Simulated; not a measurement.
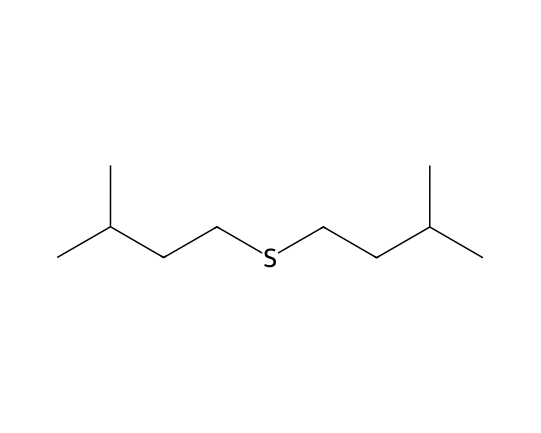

Figure made from data computed with an electronic-structure code.

Skeletal drawing of a molecule.

> Transcribe the drawing into SMILES.

CC(C)CCSCCC(C)C

> What is the molecular formula?

C10H22S.

> An optimisation with PBE-D4/def2-SVP gave a structure of which point group?

C1. Other conformers may differ.

The run behind this (33 atoms in its input) took 9.5 s of wall time on one NVIDIA H100 GPU, with 11 threads of AMD EPYC 7R13. The host was shared with other jobs. The program was a development build.
